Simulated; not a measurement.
## Electronic structure of CHF3Ge in real space

Input file:

```
crystal:
  periodic: [false, false, false]
  atoms:
    - {symbol: C, position_ang: [-3.318807, 1.128296, 1.526219]}
    - {symbol: F, position_ang: [-1.054990, -0.147301, 2.584270]}
    - {symbol: F, position_ang: [-3.875517, 0.105036, 2.213384]}
    - {symbol: F, position_ang: [-3.311649, 2.253189, 2.344672]}
    - {symbol: Ge, position_ang: [-1.274260, 0.978723, 1.250220]}
    - {symbol: H, position_ang: [-3.963764, 1.360681, 0.657578]}
basis:
  gaussian: {orbitals: def2-TZVPD}
hamiltonian: {xc: pbe0}
output: {forces: true, orbitals: {seedname: orbitals}}
```

Run with:

```sh
dft run input.yaml --threads 1 --pin off --max-ram 2610MiB --events-out events.jsonl --progress --plain --runs-dir runs
```

Geometry: B3LYP-D3(BJ)/def2-SVP.

These are results of an electronic-structure code, isolated molecule in a Gaussian basis; Kohn-Sham density functional theory, functional PBE0, not measurements.

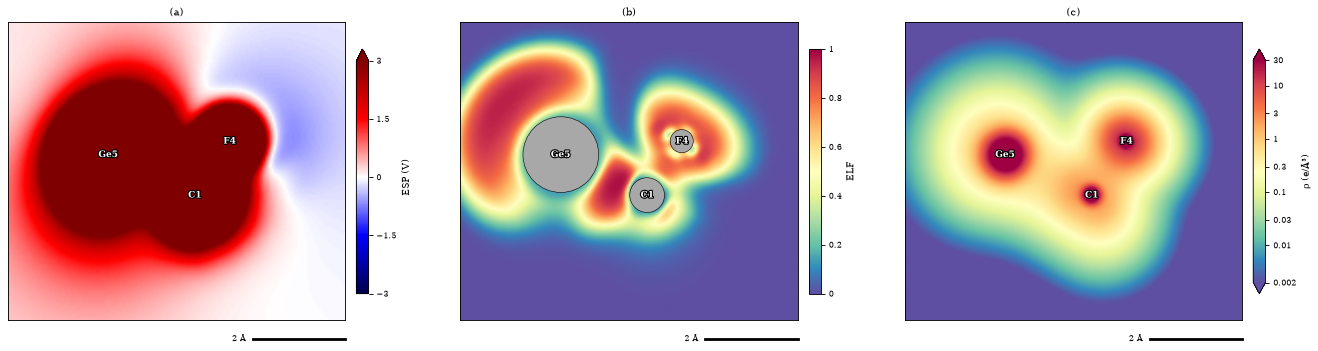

Figure 1. (a) electrostatic potential; (b) electron localisation function; (c) total electron density on the plane of atoms F4, C1 and Ge5. Grey discs cover the atomic cores in the ELF map.

### What do the fields say about this system?

- The plane passes through C, F and Ge nuclei.
- C–Ge (2.07 Å): ρ at the midpoint is about 0.79 e/Å³; the ELF peaks at about 1 in the valence shell of C, 0.7 Å from its nucleus, and is about 0.80 at the midpoint.
- The ELF also peaks beside F4, away from the bonds: lone-pair regions.
- In this plane, outside the dense part of the molecule, the potential is most negative (−0.7 V) near F4.

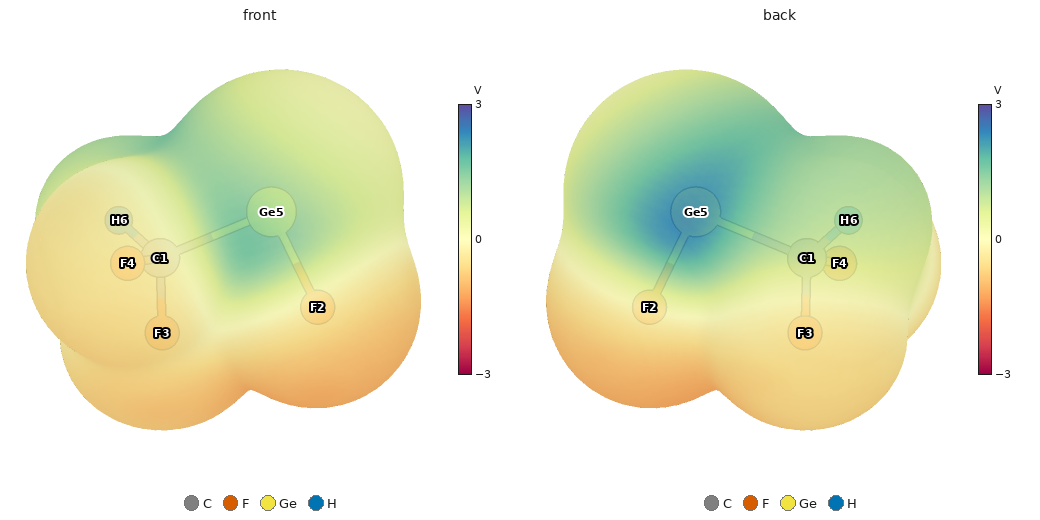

Figure 2. The molecular electrostatic potential painted on the density surface at 0.001 e/bohr³, seen from the front and from behind; the colour scale runs from red (negative) to blue (positive).

### Describe the electrostatic potential map.

The most negative region (about −1.2 V, or −28 kcal/mol for a unit charge) lies over F2 and F3, the most positive (about +2.4 V, or +55 kcal/mol for a unit charge) over Ge5.

### How polar is the molecule by this calculation?

Its dipole moment is 3.21 D.

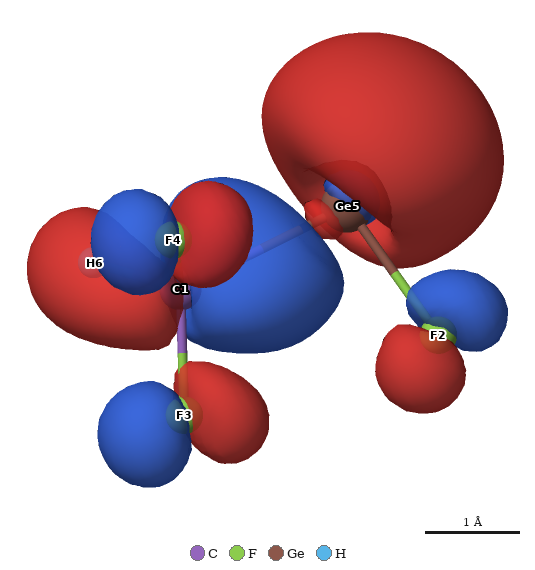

Figure 3. The HOMO at ±0.1 Å⁻³ᐟ² (blue and red are the two phases), seen across its widest extent.

### What is the character of this orbital?

By Hirshfeld shares it lies mainly on Ge5 (about 50 %), C1 (about 25 %), F3 (about 10 %) and F4 (about 5 %). Its energy is −7.32 eV.

Run time: the run behind this (6 atoms in its input) took 7.5 s (wall time) on one thread of Intel Xeon 6975P-C (Granite Rapids). The host was shared, and the program was a development build.
